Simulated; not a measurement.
InSiH₅Cl₂O₂: geometry relaxation (part 1 of 2)

The run: geometry relaxation of InSiH₅Cl₂O₂. Method and program: RKS B3LYP/def2-SVP.

It belongs to a series of runs on one base structure; here: end point B relaxed. Figures and captions count atoms from 1; the log counts them from 0 in places.

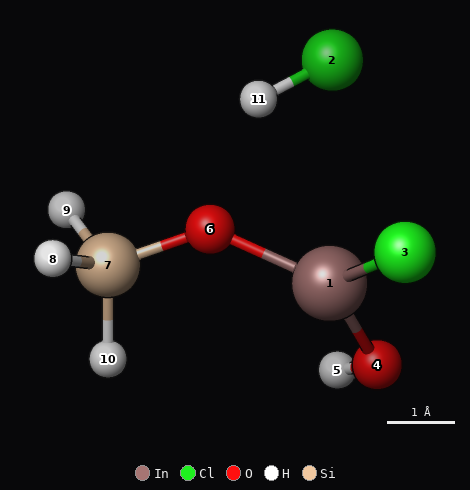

*The input geometry (ball-and-stick view, seen at a tilt; atoms are numbered from 1 in the order of the input). Sticks mark near contacts.*

Bond lengths as drawn: Cl–H 1.34 Å, Cl–In 2.33 Å, H–O 0.97 Å, H–Si 1.49 to 1.50 Å, In–O 1.99 to 2.00 Å and O–Si 1.67 Å.

### Summary

| quantity | value |
| --- | --- |
| outcome | converged |
| total energy | −42266.2082 eV |
| mean-field energy | −42266.2082 eV |
| largest force (length of the vector) at the end | 0.024 eV/Å |
| hardware | 4 threads of Arm Neoverse V2, 24 GiB of memory available, shared host |
| wall time | 79 s (CPU time 4.9 min) |
| peak memory | 0.39 GiB |

### Input file
```yaml
crystal:
  periodic: [false, false, false]
  atoms:
    - { symbol: In, position_ang: [0.105196, -0.448151, -0.555455] }
    - { symbol: Cl, position_ang: [0.232472, -0.047702, 3.05335] }
    - { symbol: Cl, position_ang: [2.15055, 0.576798, -1.019033] }
    - { symbol: O, position_ang: [-1.630252, 0.277871, -1.209437] }
    - { symbol: H, position_ang: [-2.376392, -0.272836, -0.927567] }
    - { symbol: O, position_ang: [0.150751, -2.168412, 0.465579] }
    - { symbol: Si, position_ang: [-0.382877, -3.72952, 0.239486] }
    - { symbol: H, position_ang: [0.754655, -4.64274, -0.074085] }
    - { symbol: H, position_ang: [-1.055206, -4.2056, 1.484172] }
    - { symbol: H, position_ang: [-1.368801, -3.801423, -0.885911] }
    - { symbol: H, position_ang: [0.356102, -1.237184, 2.4538] }
basis:
  gaussian: { orbitals: def2-SVP }
hamiltonian:
  xc: b3lyp
relax:
  f_tol: 0.03
  max_steps: 50
output:
  orbitals: {}
```

Run as:
```bash
dft run input.yaml --threads 4 --pin off --max-ram 5120MiB --backend cpu --events-out ev --progress --plain --runs-dir out
```

### The program's output
```
The last accepted step is kept in [file] (removed where the run ends without a failure and the disk answers)
Engine: dft, aarch64-unknown-linux-gnu
Functional definition: B3LYP
  parameter a0 = 0.2
  parameter ax = 0.72
  parameter ac = 0.81
  exchange = (1 - a0 - ax)*slater_x + ax*b88_x + a0*exact_x
  correlation = (1 - ac)*vwn_rpa_c + ac*lyp_c
1435 factors; integrals over basis functions are off by at most 4.3e-4 eV
mean field evaluation 1: about -42253.4202 eV, gradient 7.8e1 eV
mean field evaluation 2: about -42186.7847 eV, gradient 1.8e2 eV
mean field evaluation 4: about -42263.9638 eV, gradient 2.1e1 eV
mean field evaluation 8: about -42264.8291 eV, gradient 3.8e-1 eV
mean field evaluation 16: about -42264.8295 eV, gradient 9.4e-6 eV
mean field -42264.82946644 eV, -1553.2038347612 hartree, gradient 8.9e-6 eV, S^2 0.000000; 0 other end points of the search recorded, 0 dependent functions left out
the calculation of the forces begins
reference -42264.82979944 eV, -1553.2038469988 hartree; 45, 45 occupied and 88, 88 virtual orbitals, 1435 factors
relax step   1: F+E_penalty+E_count = -42264.82946644 eV  Δ(F+E_penalty+E_count) = +0.000e0 eV  max|allowed force component| = 9.082e-1 eV/Å  Δτ_max = 0.0000 Å  (29 SCF iters, accepted)
these checks for a lower state are left out or cut short: starts, cluster_reference, orbital_swaps, neighbouring_geometries, increment
1435 factors; integrals over basis functions are off by at most 4.6e-4 eV
mean field -42264.93291833 eV, -1553.2076365482 hartree, gradient 1.3e-5 eV, S^2 0.000000; 0 other end points of the search recorded, 0 dependent functions left out
[... from here on the field's lines of each further geometry are left out, up to the last ...]
relax step   2: F+E_penalty+E_count = -42264.93291833 eV  Δ(F+E_penalty+E_count) = -1.035e-1 eV  max|allowed force component| = 3.000e-1 eV/Å  Δτ_max = 0.1986 Å  (30 SCF iters, accepted)
relax step   3: F+E_penalty+E_count = -42265.03305635 eV  Δ(F+E_penalty+E_count) = -1.001e-1 eV  max|allowed force component| = 6.489e-1 eV/Å  Δτ_max = 0.1950 Å  (31 SCF iters, accepted)
relax step   4: F+E_penalty+E_count = -42265.07641432 eV  Δ(F+E_penalty+E_count) = -4.336e-2 eV  max|allowed force component| = 6.858e-1 eV/Å  Δτ_max = 0.1933 Å  (31 SCF iters, accepted)
relax step   5: F+E_penalty+E_count = -42265.10358818 eV  Δ(F+E_penalty+E_count) = -2.717e-2 eV  max|allowed force component| = 5.069e-1 eV/Å  Δτ_max = 0.1929 Å  (32 SCF iters, accepted)
relax step   6: F+E_penalty+E_count = -42265.12237133 eV  Δ(F+E_penalty+E_count) = -1.878e-2 eV  max|allowed force component| = 1.602e0 eV/Å  Δτ_max = 0.1621 Å  (31 SCF iters, accepted)
relax step   7: F+E_penalty+E_count = -42265.24798999 eV  Δ(F+E_penalty+E_count) = -1.256e-1 eV  max|allowed force component| = 1.184e0 eV/Å  Δτ_max = 0.1558 Å  (32 SCF iters, accepted)
relax step   8: F+E_penalty+E_count = -42265.59015587 eV  Δ(F+E_penalty+E_count) = -3.422e-1 eV  max|allowed force component| = 1.502e0 eV/Å  Δτ_max = 0.1969 Å  (33 SCF iters, accepted)
relax step   9: F+E_penalty+E_count = -42265.89411917 eV  Δ(F+E_penalty+E_count) = -3.040e-1 eV  max|allowed force component| = 2.725e0 eV/Å  Δτ_max = 0.1949 Å  (29 SCF iters, accepted)
relax step  10: F+E_penalty+E_count = -42266.07509952 eV  Δ(F+E_penalty+E_count) = -1.810e-1 eV  max|allowed force component| = 8.748e-1 eV/Å  Δτ_max = 0.2000 Å  (28 SCF iters, accepted)
relax step  11: F+E_penalty+E_count = -42266.09367502 eV  Δ(F+E_penalty+E_count) = -1.858e-2 eV  max|allowed force component| = 1.393e0 eV/Å  Δτ_max = 0.1949 Å  (33 SCF iters, accepted)
relax step  12: F+E_penalty+E_count = -42266.12478345 eV  Δ(F+E_penalty+E_count) = -3.111e-2 eV  max|allowed force component| = 6.047e-1 eV/Å  Δτ_max = 0.1995 Å  (29 SCF iters, accepted)
relax step  13: F+E_penalty+E_count = -42266.11289714 eV  Δ(F+E_penalty+E_count) = +1.189e-2 eV  max|allowed force component| = 6.928e-1 eV/Å  Δτ_max = 0.1997 Å  (33 SCF iters, rejected (line search))
relax step  14: F+E_penalty+E_count = -42266.16828399 eV  Δ(F+E_penalty+E_count) = -4.350e-2 eV  max|allowed force component| = 4.754e-1 eV/Å  Δτ_max = 0.0961 Å  (29 SCF iters, accepted)
relax step  15: F+E_penalty+E_count = -42266.17764289 eV  Δ(F+E_penalty+E_count) = -9.359e-3 eV  max|allowed force component| = 1.209e-1 eV/Å  Δτ_max = 0.0998 Å  (28 SCF iters, accepted)
relax step  16: F+E_penalty+E_count = -42266.18389391 eV  Δ(F+E_penalty+E_count) = -6.251e-3 eV  max|allowed force component| = 5.882e-2 eV/Å  Δτ_max = 0.1101 Å  (28 SCF iters, accepted)
relax step  17: F+E_penalty+E_count = -42266.18501126 eV  Δ(F+E_penalty+E_count) = -1.117e-3 eV  max|allowed force component| = 2.574e-1 eV/Å  Δτ_max = 0.1954 Å  (28 SCF iters, accepted)
relax step  18: F+E_penalty+E_count = -42266.18936547 eV  Δ(F+E_penalty+E_count) = -4.354e-3 eV  max|allowed force component| = 1.193e-1 eV/Å  Δτ_max = 0.0389 Å  (27 SCF iters, accepted)
relax step  19: F+E_penalty+E_count = -42266.19408435 eV  Δ(F+E_penalty+E_count) = -4.719e-3 eV  max|allowed force component| = 2.844e-2 eV/Å  Δτ_max = 0.0822 Å  (27 SCF iters, accepted)
relax step  20: F+E_penalty+E_count = -42266.19852701 eV  Δ(F+E_penalty+E_count) = -4.443e-3 eV  max|allowed force component| = 1.014e-1 eV/Å  Δτ_max = 0.1953 Å  (28 SCF iters, accepted)
relax step  21: F+E_penalty+E_count = -42266.19558350 eV  Δ(F+E_penalty+E_count) = +2.944e-3 eV  max|allowed force component| = 2.401e-1 eV/Å  Δτ_max = 0.1697 Å  (29 SCF iters, rejected (line search))
relax step  22: F+E_penalty+E_count = -42266.20314464 eV  Δ(F+E_penalty+E_count) = -4.618e-3 eV  max|allowed force component| = 5.618e-2 eV/Å  Δτ_max = 0.0845 Å  (29 SCF iters, accepted)
relax step  23: F+E_penalty+E_count = -42266.20507520 eV  Δ(F+E_penalty+E_count) = -1.931e-3 eV  max|allowed force component| = 1.026e-1 eV/Å  Δτ_max = 0.0975 Å  (28 SCF iters, accepted)
relax step  24: F+E_penalty+E_count = -42266.20392097 eV  Δ(F+E_penalty+E_count) = +1.154e-3 eV  max|allowed force component| = 1.499e-1 eV/Å  Δτ_max = 0.1471 Å  (29 SCF iters, rejected (line search))
relax step  25: F+E_penalty+E_count = -42266.20675692 eV  Δ(F+E_penalty+E_count) = -1.682e-3 eV  max|allowed force component| = 8.770e-2 eV/Å  Δτ_max = 0.0718 Å  (29 SCF iters, accepted)
relax step  26: F+E_penalty+E_count = -42266.20727197 eV  Δ(F+E_penalty+E_count) = -5.150e-4 eV  max|allowed force component| = 6.789e-2 eV/Å  Δτ_max = 0.0604 Å  (29 SCF iters, accepted)
relax step  27: F+E_penalty+E_count = -42266.20757555 eV  Δ(F+E_penalty+E_count) = -3.036e-4 eV  max|allowed force component| = 4.462e-2 eV/Å  Δτ_max = 0.0212 Å  (28 SCF iters, accepted)
the calculation of the forces begins
reference -42266.20822137 eV, -1553.2545030706 hartree; 45, 45 occupied and 88, 88 virtual orbitals, 1437 factors
relax step  28: F+E_penalty+E_count = -42266.20789691 eV  Δ(F+E_penalty+E_count) = -3.214e-4 eV  max|allowed force component| = 2.389e-2 eV/Å  Δτ_max = 0.0334 Å  (28 SCF iters, accepted)
1437 factors; integrals over basis functions are off by at most 1.3e-3 eV
mean field evaluation 224: about -42266.2079 eV, gradient 8.2e-4 eV
```

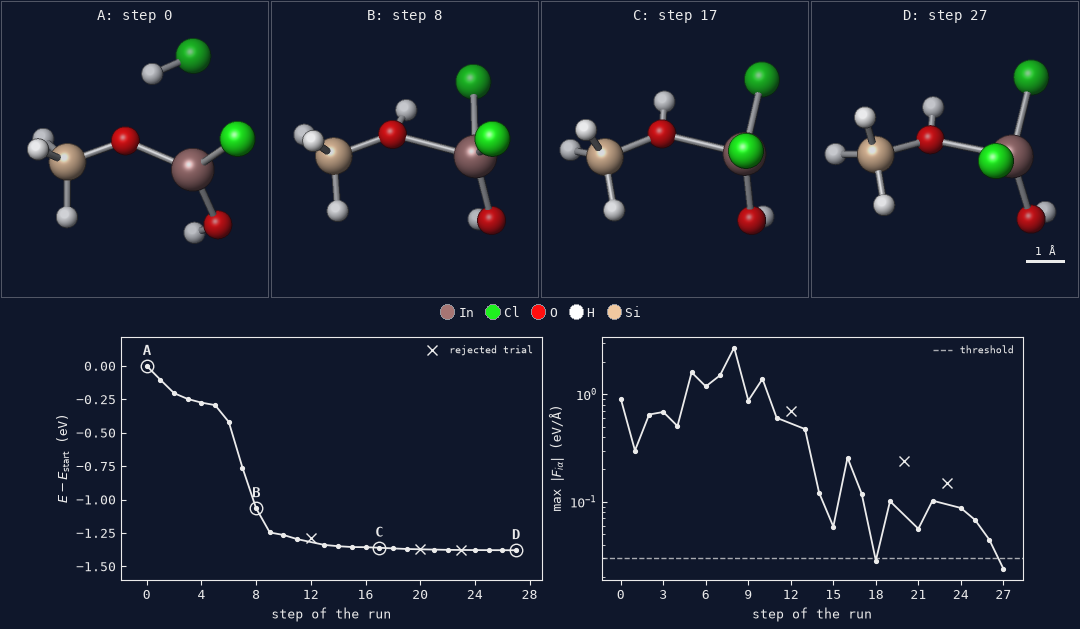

*Frames of the relaxation (ball-and-stick view, seen on its broad side) above the curves, on which the letters mark them (the first geometry is step 0 here and step 1 in the log).*

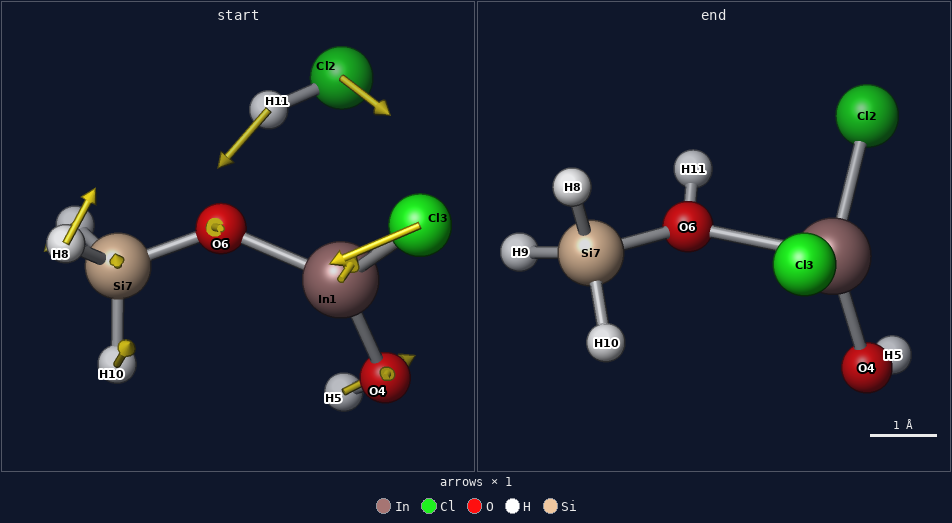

*Before (left) and after (right) the relaxation, at one scale (ball-and-stick view, seen on its broad side). The yellow arrows give the displacements, at true length.*

Over 27 geometry steps the energy falls by 1.378 eV. Largest force component: 0.91 eV/Å at the start, 0.024 eV/Å at the end. The line search rejected the trial steps at points 12, 20, 23 (counted from 0) and went back. The atom that moves furthest after the best rigid fit is Cl3 (1.51 Å). By element the largest moves are Cl 1.51 Å, H 1.31 Å, O 0.75 Å, In 0.64 Å, Si 0.28 Å. Distances before and after: Cl2–H11 1.338 → 2.760 Å, In1–Cl2 3.633 → 2.389 Å, O6–H11 2.205 → 0.973 Å, In1–O6 2.001 → 2.320 Å. New bonds form: In1–Cl2 (3.63 → 2.39 Å), O6–H11 (2.21 → 0.97 Å). Bonds break: Cl2–H11 (1.34 → 2.76 Å). Among the angles that change: Cl3–In1–O6 117.3° → 95.1°, O4–In1–O6 120.1° → 106.6°, In1–O6–Si7 136.8° → 130.2°. (Atoms are counted from 1 in the order of the input.)

```
mean field -42266.20789691 eV, -1553.2544911468 hartree, gradient 9.0e-6 eV, S^2 0.000000; 1 other end points of the search recorded, 0 dependent functions left out
the calculation of the forces begins
reference -42266.20822137 eV, -1553.2545030706 hartree; 45, 45 occupied and 88, 88 virtual orbitals, 1437 factors
Total energy: -42266.20822137 eV, -1553.2545030706 hartree
Atom 0 at    -0.090845    -0.126047    -0.010309 Å, force     0.016160     0.002914     0.000305 eV/Å
Atom 1 at     0.360601     0.600238     2.220698 Å, force    -0.005765    -0.003571     0.001840 eV/Å
Atom 2 at     1.719748    -0.794752    -1.373461 Å, force     0.006247    -0.005434    -0.003317 eV/Å
Atom 3 at    -1.795812     0.391359    -0.920557 Å, force    -0.003175    -0.002059    -0.005874 eV/Å
Atom 4 at    -2.375994     0.873441    -0.313726 Å, force    -0.014075     0.007151     0.004876 eV/Å
Atom 5 at    -0.441358    -2.224936     0.913662 Å, force     0.000527     0.023893     0.002350 eV/Å
Atom 6 at    -0.093148    -3.787747     0.285334 Å, force    -0.003509    -0.015570    -0.002788 eV/Å
Atom 7 at     1.329598    -4.126320     0.540086 Å, force    -0.001462     0.002083    -0.006502 eV/Å
Atom 8 at    -0.981652    -4.756971     0.980148 Å, force     0.003679     0.004784    -0.002644 eV/Å
Atom 9 at    -0.408424    -3.689277    -1.156284 Å, force     0.002745    -0.004081     0.010995 eV/Å
Atom 10 at    -0.286516    -2.057886     1.859309 Å, force    -0.001372    -0.010110     0.000758 eV/Å
Dipole moment:    -0.309195    -0.696933     0.433517 e Å
```
